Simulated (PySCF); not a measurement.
C$_{6}$H$_{12}$O

```csv
atom,x (Å),y (Å),z (Å)
O,2.8636,0.5431,0.3782
C,1.8710,-0.4342,0.5846
C,0.5838,-0.1533,-0.1873
C,-0.5046,-1.2025,0.0396
C,-1.7844,-0.5227,-0.4579
C,-1.5490,0.9917,-0.2888
C,-0.1159,1.1396,0.2364
H,3.0242,0.6223,-0.5688
H,2.2525,-1.4306,0.3113
H,1.6766,-0.4255,1.6599
H,0.8170,-0.1044,-1.2583
H,-0.5782,-1.4155,1.1073
H,-0.3031,-2.1378,-0.4812
H,-2.6571,-0.8625,0.0978
H,-1.9485,-0.7627,-1.5089
H,-2.2661,1.4359,0.4001
H,-1.6570,1.4996,-1.2474
H,-0.1142,1.2003,1.3256
H,0.3797,2.0285,-0.1496
```

Geometry: GFN2-xTB.

All numbers below come from CAM-B3LYP/pcSseg-1, SCF density, in a chloroform solvent model, non-relativistic in PySCF 2.14.0.

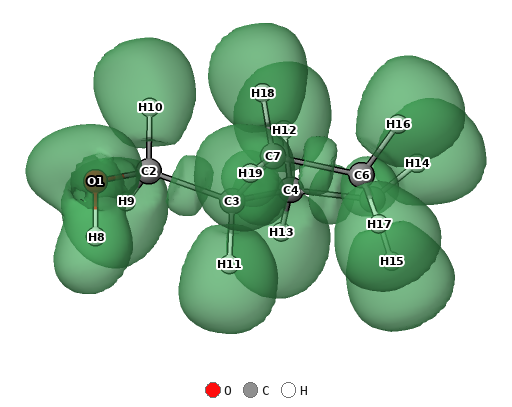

Figure 1. Isosurface of the electron localisation function at 0.75 (green), seen from one side. Core shells and regions of very low density are left out.

### Describe the localisation domains.

The surface consists of six regions between bonded C–C atoms (shared pairs), eleven regions around hydrogen nuclei and one joined region spread over several atoms (H, O), in which their bonds and any lone pairs are merged. Profiles from the grid: C–O (1.41 Å): the ELF peaks at about 0.90 between the atoms, as expected for a shared but strongly polarised pair. C–C (1.53 Å): the ELF peaks at about 0.95 between the atoms, as expected for localised, covalent bonding.

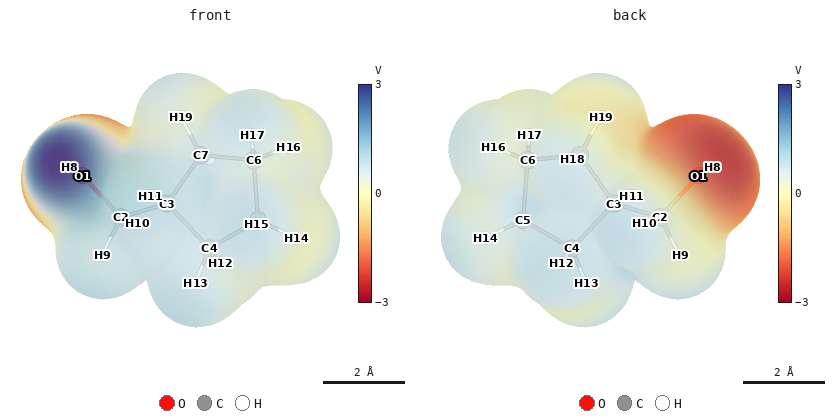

Figure 2. The molecular electrostatic potential painted on the density surface at 0.004 e/bohr³, seen from the front and from behind; the colour scale runs from red (negative) to blue (positive).

### Describe the electrostatic potential map.

The most negative region (about −2.2 V, or −51 kcal/mol for a unit charge) lies over O1, the most positive (about +2.9 V, or +67 kcal/mol for a unit charge) over H8. O1 is a likely acceptor of a hydrogen bond.

### How polar is the molecule by this calculation?

Its dipole moment is 2.03 D.

Time and hardware: the CAM-B3LYP/pcSseg-1 NMR shielding run behind this (19 atoms in its input) took 39 s on one thread of Arm Neoverse V1, with a peak memory of 1.1 GiB. The host was shared, so the time is rough.
